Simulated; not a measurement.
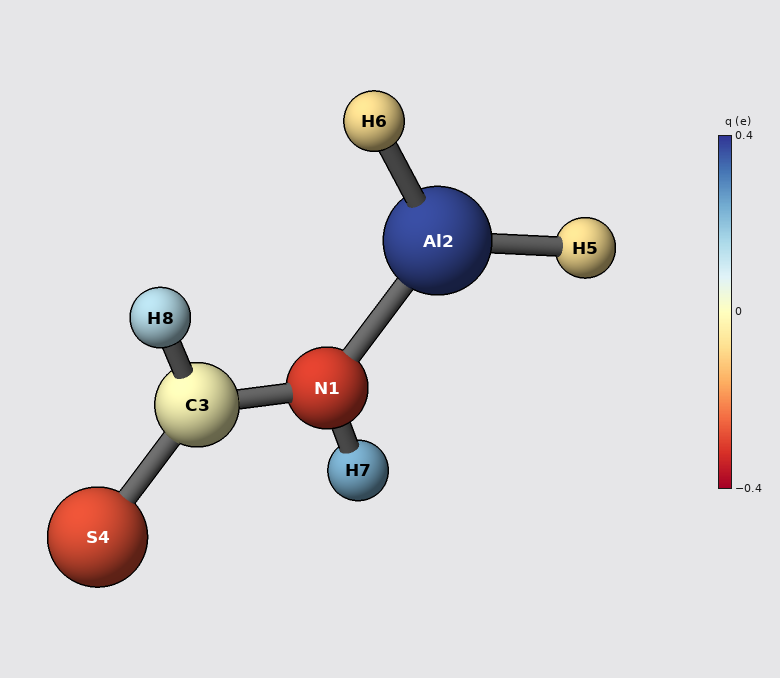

Atoms are coloured by their Mulliken charges. Computed geometry: PBE0-D4/def2-TZVP optimisation. No frequency run is at hand to confirm it as a minimum. Level of theory: RKS PBE0-D4/def2-TZVP.

### Which atom carries the highest charge (most positive or least negative)?

Al2 (0.37 e).

### And the lowest?

N1 (−0.30 e).

Give the Mulliken charges atom by atom.

```json
{"atom": "N1", "value (e)": "−0.30"}
{"atom": "Al2", "value (e)": "0.37"}
{"atom": "C3", "value (e)": "−0.01"}
{"atom": "S4", "value (e)": "−0.27"}
{"atom": "H5", "value (e)": "−0.07"}
{"atom": "H6", "value (e)": "−0.08"}
{"atom": "H7", "value (e)": "0.22"}
{"atom": "H8", "value (e)": "0.14"}
```

Mulliken values depend strongly on the basis set and can even reverse the polarity of a bond.

Time and hardware: the PBE0-D4/def2-TZVP run behind this (8 atoms in its input) took 39 s of wall time on 2 threads of Arm Neoverse V2. The host was shared with other jobs. The program was a development build.
